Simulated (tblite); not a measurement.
# Geometry relaxation of BePH₃ (charge +2)

The run: geometry relaxation of BePH₃, charge +2. Method and program: GFN2-xTB geometry optimisation, gas phase (tblite 0.8.0).

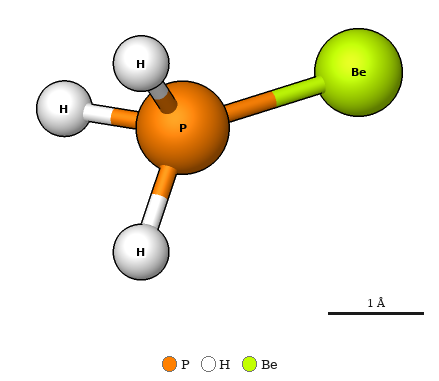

Figure 1. The input geometry (ball-and-stick view, seen at a tilt). Sticks mark near contacts. Bond lengths as drawn: Be–P 2.15 Å and H–P 1.43 to 1.46 Å.

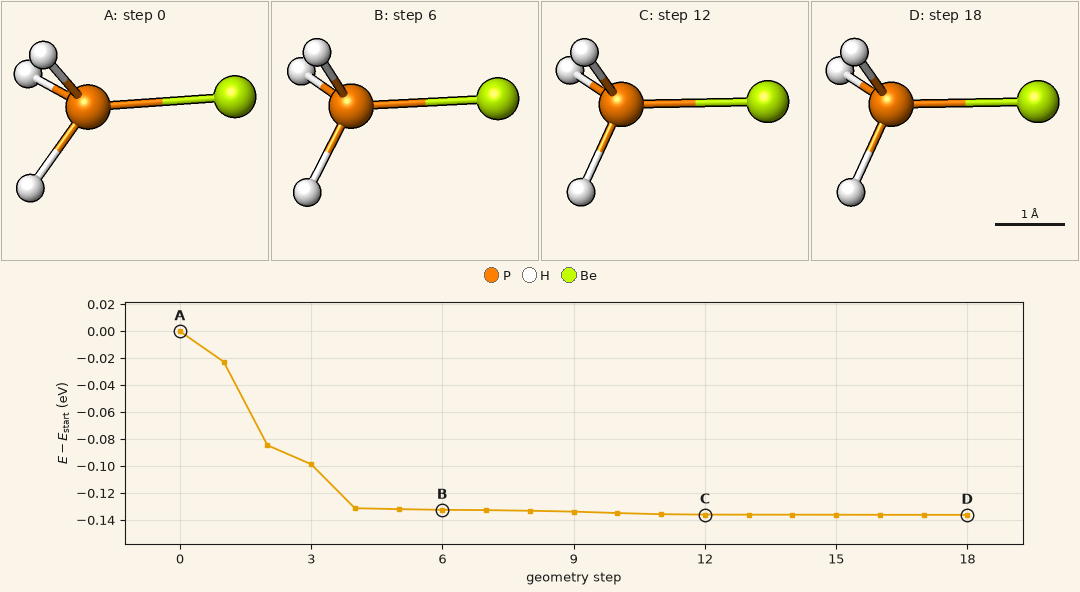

Figure 2. Frames of the relaxation (ball-and-stick view, seen at a tilt) above the curves, on which the letters mark them (steps are counted from 0).

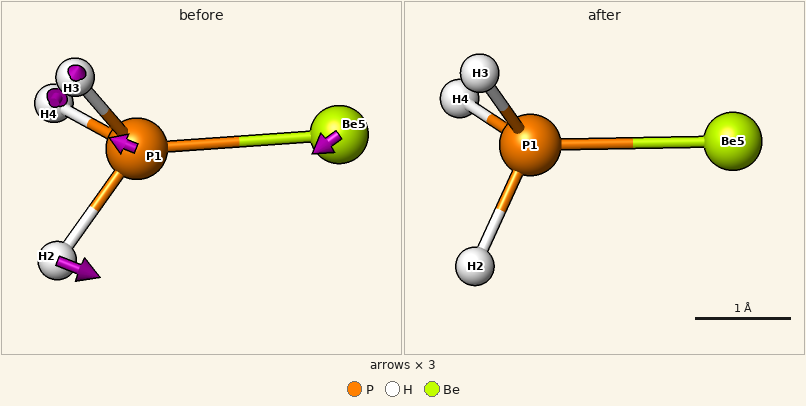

Figure 3. Before (left) and after (right) the relaxation, at one scale (ball-and-stick view, seen at a tilt). The pink arrows give the displacements, magnified 3 times. The energy falls by 0.136 eV in 18 geometry steps. Largest force component: 0.84 eV/Å at the start, 0.003 eV/Å at the end. The atom that moves furthest after the best rigid fit is H2 (0.17 Å). By element the largest moves are H 0.17 Å, Be 0.12 Å, P 0.11 Å. Among the contacts that change: P1–H2 1.459 → 1.420 Å, P1–H3 1.426 → 1.420 Å, P1–Be5 2.147 → 2.143 Å. Among the angles that change: H2–P1–Be5 129.8° → 116.0°, H2–P1–H4 91.1° → 102.2°, H2–P1–H3 93.7° → 102.2°. (Atoms are counted from 1 in the order of the input.)

The input that produced these results follows, with the program's output.

**The input**
```
{"job": {"kind": "relax", "xc": "GFN2-xTB", "basis": "xTB"}, "charge": 2, "multiplicity": 1}
P      0.011700    -0.002100     0.568400
H     -0.480800     1.107000    -0.241500
H      1.214400    -0.139700    -0.184400
H     -0.704500    -0.946100    -0.237100
Be     0.078500    -0.221600     2.703100
```

The first line tells a small driver script what to run in tblite; the rest is the geometry in Å.

Command:
```bash
OMP_NUM_THREADS=1 python <driver script> task.json out
```

**Log**
```
step      E/eV     max force
  0     -95.62512    0.857
  1     -95.64765    0.673
  2     -95.70959    0.753
  3     -95.72368    0.563
  4     -95.75631    0.130
  5     -95.75699    0.084
  6     -95.75752    0.067
  7     -95.75771    0.055
  8     -95.75819    0.104
  9     -95.75883    0.145
 10     -95.75990    0.159
 11     -95.76075    0.103
 12     -95.76104    0.033
 13     -95.76109    0.017
 14     -95.76111    0.019
 15     -95.76114    0.018
 16     -95.76119    0.019
 17     -95.76122    0.012
 18     -95.76123    0.004
```

**Trajectory as extended XYZ (Å, eV, eV/Å), 19 frames, from step=0 to step=18**
```
5
Properties=species:S:1:pos:R:3:forces:R:3 step=0 energy=-95.62512
P     0.0117   -0.0021    0.5684   -0.1360   0.1090  -0.8390
H    -0.4808    1.1070   -0.2415    0.0660  -0.0350   0.6300
H     1.2144   -0.1397   -0.1844    0.2230  -0.0020   0.3100
H    -0.7045   -0.9461   -0.2371   -0.1050  -0.1810   0.3750
Be    0.0785   -0.2216    2.7031   -0.0470   0.1090  -0.4760
5
Properties=species:S:1:pos:R:3:forces:R:3 step=1 energy=-95.64765
P     0.0098   -0.0006    0.5564   -0.0940   0.0720  -0.6630
H    -0.4799    1.1065   -0.2325    0.0270   0.0480   0.5360
H     1.2176   -0.1397   -0.1800    0.2470  -0.0060   0.2610
H    -0.7060   -0.9487   -0.2317   -0.1340  -0.2190   0.3070
Be    0.0778   -0.2200    2.6963   -0.0460   0.1050  -0.4410
5
Properties=species:S:1:pos:R:3:forces:R:3 step=2 energy=-95.70959
P     0.0001    0.0068    0.4892    0.2650  -0.3680   0.3560
H    -0.4769    1.1107   -0.1786   -0.2670   0.6960  -0.1080
H     1.2420   -0.1402   -0.1537    0.3070  -0.0160   0.0110
H    -0.7191   -0.9702   -0.2007   -0.2680  -0.3860  -0.0510
Be    0.0732   -0.2096    2.6523   -0.0370   0.0750  -0.2070
5
Properties=species:S:1:pos:R:3:forces:R:3 step=3 energy=-95.72368
P     0.0027    0.0026    0.4876    0.1780  -0.2490   0.2630
H    -0.4800    1.1199   -0.1751   -0.1960   0.5260  -0.0370
H     1.2479   -0.1405   -0.1511    0.2790  -0.0170  -0.0030
H    -0.7236   -0.9769   -0.1985   -0.2260  -0.3300  -0.0420
Be    0.0723   -0.2078    2.6457   -0.0350   0.0690  -0.1810
5
Properties=species:S:1:pos:R:3:forces:R:3 step=4 energy=-95.75631
P     0.0112   -0.0138    0.4631   -0.0480   0.0430   0.1060
H    -0.4941    1.1657   -0.1425    0.0120   0.0050   0.0480
H     1.2858   -0.1421   -0.1333    0.0900  -0.0140  -0.0930
H    -0.7501   -1.0171   -0.1806   -0.0300  -0.0730  -0.0670
Be    0.0665   -0.1953    2.6018   -0.0230   0.0390   0.0070
5
Properties=species:S:1:pos:R:3:forces:R:3 step=5 energy=-95.75699
P     0.0110   -0.0140    0.4649   -0.0360   0.0300   0.0530
H    -0.4945    1.1675   -0.1415    0.0210  -0.0190   0.0570
H     1.2882   -0.1423   -0.1344    0.0440  -0.0090  -0.0710
H    -0.7514   -1.0194   -0.1815   -0.0060  -0.0390  -0.0470
Be    0.0660   -0.1944    2.6010   -0.0230   0.0380   0.0080
5
Properties=species:S:1:pos:R:3:forces:R:3 step=6 energy=-95.75752
P     0.0101   -0.0135    0.4679    0.0000  -0.0120  -0.0110
H    -0.4943    1.1682   -0.1397    0.0210  -0.0230   0.0590
H     1.2906   -0.1427   -0.1372   -0.0190  -0.0020  -0.0350
H    -0.7522   -1.0216   -0.1834    0.0200   0.0010  -0.0180
Be    0.0651   -0.1929    2.6010   -0.0220   0.0360   0.0050
5
Properties=species:S:1:pos:R:3:forces:R:3 step=7 energy=-95.75771
P     0.0097   -0.0135    0.4684    0.0190  -0.0350  -0.0220
H    -0.4938    1.1680   -0.1379    0.0150  -0.0130   0.0510
H     1.2912   -0.1429   -0.1387   -0.0380   0.0010  -0.0230
H    -0.7521   -1.0224   -0.1843    0.0260   0.0120  -0.0110
Be    0.0644   -0.1917    2.6009   -0.0210   0.0350   0.0050
5
Properties=species:S:1:pos:R:3:forces:R:3 step=8 energy=-95.75819
P     0.0093   -0.0145    0.4691    0.0580  -0.0800  -0.0320
H    -0.4923    1.1672   -0.1318   -0.0020   0.0170   0.0290
H     1.2916   -0.1433   -0.1428   -0.0680   0.0040  -0.0030
H    -0.7514   -1.0241   -0.1867    0.0310   0.0280   0.0000
Be    0.0621   -0.1879    2.6008   -0.0190   0.0310   0.0060
5
Properties=species:S:1:pos:R:3:forces:R:3 step=9 energy=-95.75883
P     0.0099   -0.0174    0.4694    0.0870  -0.1120  -0.0320
H    -0.4902    1.1665   -0.1226   -0.0200   0.0460   0.0050
H     1.2910   -0.1438   -0.1489   -0.0830   0.0060   0.0130
H    -0.7498   -1.0261   -0.1901    0.0310   0.0370   0.0060
Be    0.0584   -0.1817    2.6007   -0.0150   0.0240   0.0090
5
Properties=species:S:1:pos:R:3:forces:R:3 step=10 energy=-95.75990
P     0.0125   -0.0248    0.4696    0.1020  -0.1190  -0.0260
H    -0.4867    1.1659   -0.1057   -0.0380   0.0640  -0.0210
H     1.2883   -0.1446   -0.1600   -0.0760   0.0040   0.0250
H    -0.7462   -1.0290   -0.1964    0.0210   0.0380   0.0080
Be    0.0514   -0.1700    2.6009   -0.0090   0.0130   0.0140
5
Properties=species:S:1:pos:R:3:forces:R:3 step=11 energy=-95.76075
P     0.0166   -0.0334    0.4695    0.0730  -0.0710  -0.0150
H    -0.4841    1.1662   -0.0907   -0.0380   0.0450  -0.0240
H     1.2846   -0.1453   -0.1698   -0.0370  -0.0030   0.0190
H    -0.7425   -1.0309   -0.2021    0.0050   0.0260   0.0040
Be    0.0448   -0.1591    2.6015   -0.0040   0.0020   0.0160
5
Properties=species:S:1:pos:R:3:forces:R:3 step=12 energy=-95.76104
P     0.0193   -0.0375    0.4694    0.0290  -0.0160  -0.0050
H    -0.4839    1.1669   -0.0864   -0.0250   0.0120  -0.0100
H     1.2823   -0.1456   -0.1727    0.0020  -0.0070   0.0040
H    -0.7410   -1.0308   -0.2040   -0.0050   0.0120  -0.0020
Be    0.0426   -0.1556    2.6023   -0.0020  -0.0010   0.0140
5
Properties=species:S:1:pos:R:3:forces:R:3 step=13 energy=-95.76109
P     0.0200   -0.0377    0.4694    0.0100   0.0030  -0.0050
H    -0.4846    1.1672   -0.0878   -0.0160  -0.0030   0.0000
H     1.2821   -0.1457   -0.1720    0.0150  -0.0080  -0.0030
H    -0.7412   -1.0301   -0.2038   -0.0060   0.0080  -0.0030
Be    0.0430   -0.1563    2.6028   -0.0020   0.0000   0.0120
5
Properties=species:S:1:pos:R:3:forces:R:3 step=14 energy=-95.76111
P     0.0203   -0.0374    0.4693    0.0020   0.0090  -0.0060
H    -0.4853    1.1672   -0.0890   -0.0120  -0.0090   0.0050
H     1.2824   -0.1458   -0.1714    0.0170  -0.0080  -0.0050
H    -0.7414   -1.0296   -0.2036   -0.0050   0.0070  -0.0030
Be    0.0433   -0.1570    2.6032   -0.0030   0.0010   0.0100
5
Properties=species:S:1:pos:R:3:forces:R:3 step=15 energy=-95.76114
P     0.0209   -0.0370    0.4690   -0.0060   0.0140  -0.0080
H    -0.4865    1.1672   -0.0900   -0.0050  -0.0140   0.0090
H     1.2832   -0.1463   -0.1711    0.0160  -0.0070  -0.0060
H    -0.7419   -1.0288   -0.2035   -0.0020   0.0060  -0.0010
Be    0.0436   -0.1576    2.6040   -0.0030   0.0020   0.0060
5
Properties=species:S:1:pos:R:3:forces:R:3 step=16 energy=-95.76119
P     0.0220   -0.0368    0.4683   -0.0100   0.0130  -0.0070
H    -0.4881    1.1668   -0.0899    0.0010  -0.0150   0.0110
H     1.2845   -0.1471   -0.1714    0.0110  -0.0040  -0.0050
H    -0.7423   -1.0278   -0.2038    0.0010   0.0040   0.0010
Be    0.0433   -0.1575    2.6053   -0.0020   0.0020   0.0010
5
Properties=species:S:1:pos:R:3:forces:R:3 step=17 energy=-95.76122
P     0.0230   -0.0371    0.4675   -0.0080   0.0070  -0.0040
H    -0.4893    1.1663   -0.0883    0.0030  -0.0090   0.0070
H     1.2857   -0.1480   -0.1725    0.0040  -0.0010  -0.0020
H    -0.7425   -1.0272   -0.2044    0.0020   0.0020   0.0010
Be    0.0425   -0.1565    2.6063   -0.0010   0.0010  -0.0020
5
Properties=species:S:1:pos:R:3:forces:R:3 step=18 energy=-95.76123
P     0.0233   -0.0374    0.4671   -0.0020   0.0010   0.0000
H    -0.4894    1.1660   -0.0867    0.0010  -0.0030   0.0020
H     1.2860   -0.1483   -0.1734    0.0000   0.0000   0.0000
H    -0.7423   -1.0272   -0.2049    0.0010   0.0010   0.0010
Be    0.0418   -0.1556    2.6064    0.0000   0.0000  -0.0030
```

**Results in brief**

- outcome: converged
- total energy: −95.7612 eV
- hardware: 1 CPU thread, shared host
- peak memory: 0.4 GiB

The GFN2-xTB geometry optimisation behind this (5 atoms in its input) took 0.05 s of wall time on one thread of Arm Neoverse V1. The machine was shared with other jobs.
